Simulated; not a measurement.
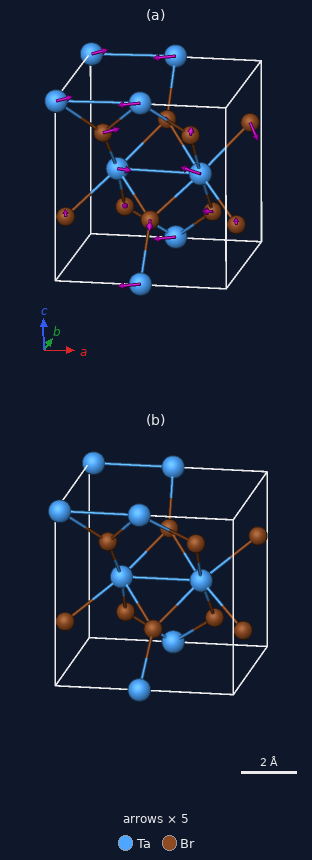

The structure of crystalline TaBr₂ (a generated structure, set up in P1) (coarse preliminary run) before (top) and after (bottom) a relaxation, at one scale. The purple arrows give the displacements (the part carried along by the change of the cell is left out), magnified 5 times.

Style: ball-and-stick. Shown: the cell of the calculation, slightly off an axis.

Method: DFT PBE, scalar-relativistic, plane waves, PAW. Settings: plane-wave cutoff 420 eV; k-point mesh 4 × 4 × 4; occupations gaussian; smearing width 0.2 eV; no spin polarisation; cell and atoms relaxed; force threshold 0.025 eV/Å; at most 60 steps.

Question: Summarise the run.

Answer: The run was cut off at its time limit before the relaxation converged, so the last structure is only a point on the way. The energy falls by 0.685 eV per cell of the calculation in 2 geometry steps. The largest force component goes from 0.95 to 0.65 eV/Å. Pressure: 1.50 GPa at the start and 0.32 GPa at the end. A Ta atom moves most relative to the cell: 0.18 Å roughly along [−3 1 0]. Largest moves by element: Ta 0.18 Å, Br 0.15 Å. Cell: a 6.351 → 6.634 Å (+4.5 %), b 6.637 → 6.684 Å (+0.7 %), c 6.876 → 6.636 Å (−3.5 %), α 90.4° → 90.0°, γ 89.3° → 90.4°. Volume +1.5 %. Some distances before and after: Ta–Ta 3.230 → 3.671 Å, Ta–Ta 3.250 → 3.668 Å, Br–Ta 2.778 → 2.610 Å, Ta–Ta 3.123 → 2.963 Å. Among the angles between lasting bonds that change: Ta–Br–Ta 73.5° → 84.9°, Ta–Br–Ta 75.4° → 85.1°, Ta–Br–Ta 143.4° → 133.7°. The space group stays P1 (No. 1). Cost: 4.5 min on 1 thread of Arm Neoverse V2, on a shared host, peak memory 0.75 GiB.
